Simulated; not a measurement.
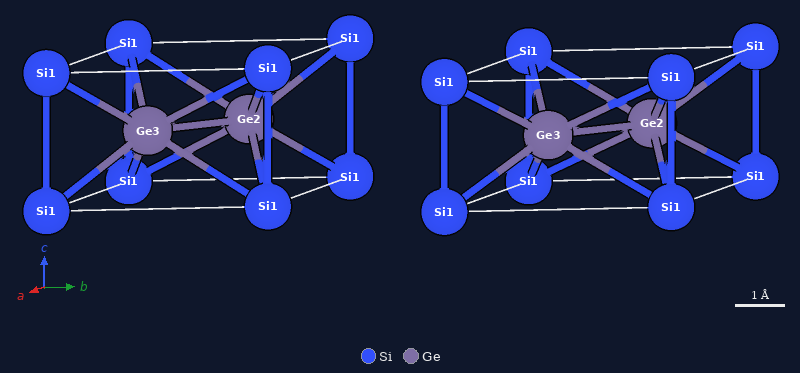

Two geometries of crystalline SiGe$_{2}$ (a generated structure, set up in P6/mmm) (coarse preliminary run), drawn at one scale. One is the start of a relaxation, the other its converged end. A ball-and-stick model of the cell of the calculation, seen slightly off an axis.

Level of theory: DFT PBE, scalar-relativistic, plane waves, PAW. (plane-wave cutoff 420 eV; k-point mesh 6 × 6 × 6; occupations gaussian; smearing width 0.1 eV; no spin polarisation; cell and atoms relaxed; force threshold 0.04 eV/Å; at most 70 steps)

Which geometry has the lower energy?

Answer. The right one is the relaxed one. After 2 accepted moves (4 points after the start) the energy has fallen by 0.153 eV per cell of the calculation. All forces vanish by symmetry, so only the cell relaxes. Pressure: 0.77 GPa at the start and 0.28 GPa at the end. The line search rejected the trial step at point 2 of the run, counted from 0. At 1 point the geometry stayed and the basis and grid were re-selected for the new cell (energy shift of less than 0.05 meV per cell of the calculation at most each time). No atom moves by more than 0.005 Å relative to the cell. The drawn cell changes as follows: a = b 4.664 → 4.777 Å (+2.4 %), c 2.906 → 2.735 Å (−5.9 %); the volume changes by −1.3 %. Some distances before and after: Si1–Si1 2.906 → 2.735 Å, Ge2–Ge2 2.906 → 2.735 Å, Ge2–Ge3 2.693 → 2.758 Å, Si1–Ge2 3.060 → 3.078 Å. The space group stays P6/mmm (No. 191).

The PBE cell relaxation behind this (3 atoms in its input) took 9.3 s (wall time) on one thread of Arm Neoverse V1, with a peak memory of 0.33 GiB. The command was `dft run input.yaml --threads 1 --pin off --max-ram 2560MiB --backend cpu --events-out ev --progress --plain --runs-dir out`. The host was shared, and the program was a development build.
